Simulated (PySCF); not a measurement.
# C3H6F2 (SMILES FCCCF): what the fields show

```xyz
11

F     0.5648   -0.3284   -1.9040
C     0.3795   -0.9967   -0.7035
C     0.4534   -0.0203    0.4437
C    -0.6538    1.0037    0.4231
F    -1.8780    0.3771    0.6002
H    -0.5972   -1.4861   -0.7437
H     1.1600   -1.7581   -0.6242
H     0.4129   -0.5785    1.3847
H     1.4159    0.5005    0.4153
H    -0.5339    1.7305    1.2309
H    -0.6871    1.5310   -0.5338
```

Geometry: PBE0-D3(BJ)/def2-TZVP.

These are results of PySCF 2.14.0, PBE0/pcSseg-2, SCF density, gas phase, non-relativistic, not measurements.

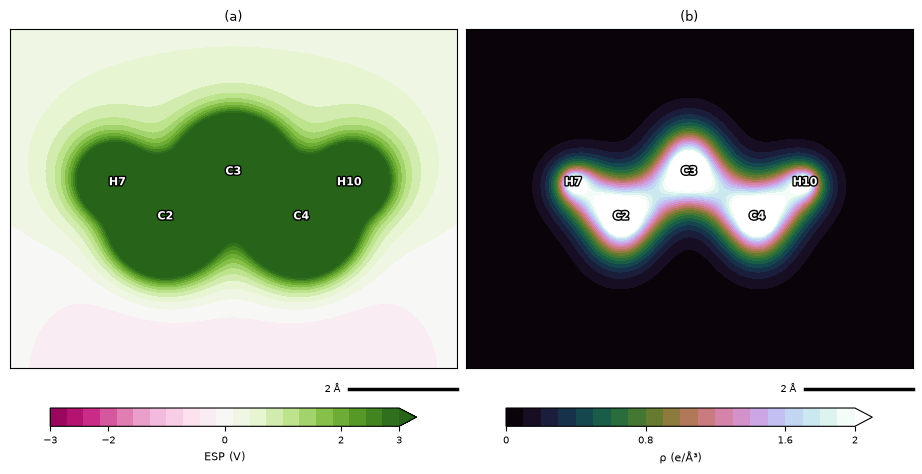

Figure 1. (a) molecular electrostatic potential; (b) total electron density on the plane of atoms C2, C3 and C4.

Q: Interpret the plot.

A: The section cuts through C and H sites.
C–C (1.51 Å): ρ is about 1.8 e/Å³ halfway.
C–H (1.09 Å): ρ at the midpoint is about 2.1 e/Å³.
In this plane, outside the dense part of the molecule, the potential is most negative (−0.3 V) near H6, which lies off the plane.

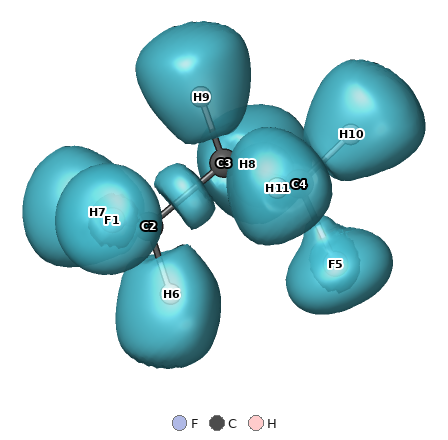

Figure 2. Isosurface of the electron localisation function at 0.75 (cyan), seen at an oblique angle. Core shells and regions of very low density are left out.

Q: Where are the electrons localised?

A: At this value the surface marks out two regions between bonded C–C atoms (shared pairs), six regions around hydrogen nuclei and two regions on F in which the atom's valence shell and bonds are merged. Profiles from the grid: C–F (1.39 Å): the ELF peaks at about 0.85 between the atoms, as expected for a polar covalent bond. C–C (1.51 Å): the ELF peaks at about 0.95 between the atoms; a shared electron pair.

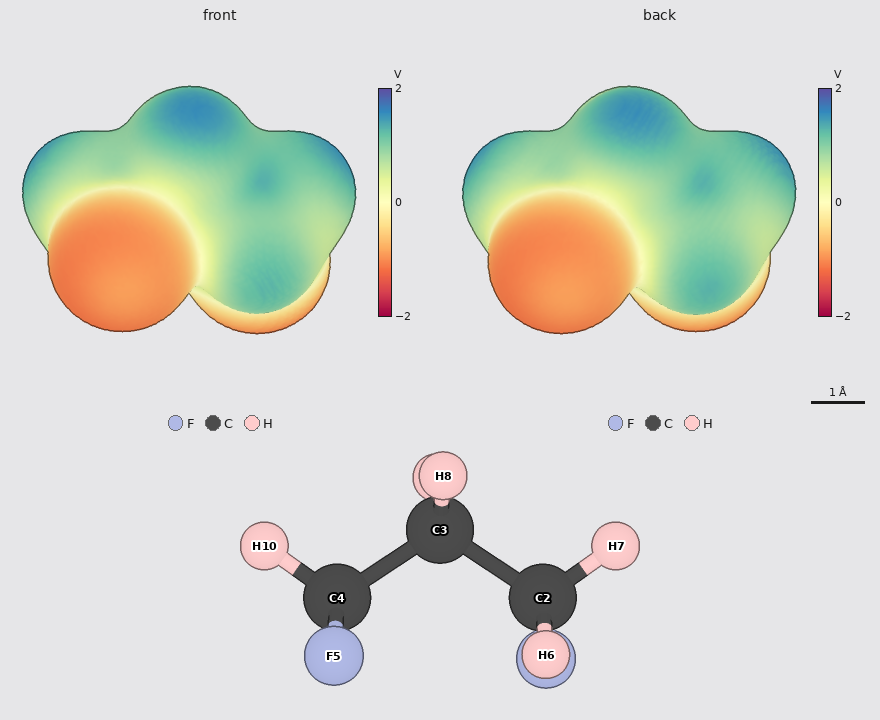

Figure 3. The molecular electrostatic potential painted on the density surface at 0.004 e/bohr³, seen from the front and from behind; red is negative and blue positive. The bare structure is drawn below in the same view.

Q: Describe the electrostatic potential map.

A: The most negative region (about −1.1 V) lies over F1 and F5, the most positive (about +1.5 V) over H7, H8, H9 and H10.

Q: How polar is the molecule by this calculation?

A: Its dipole moment is 2.07 D.

The PBE0/pcSseg-2 NMR shielding run behind this (11 atoms in its input) needed 44 s on one thread of AMD EPYC 7R43, with a peak memory of 1.1 GiB. The host was shared, so the time is rough.
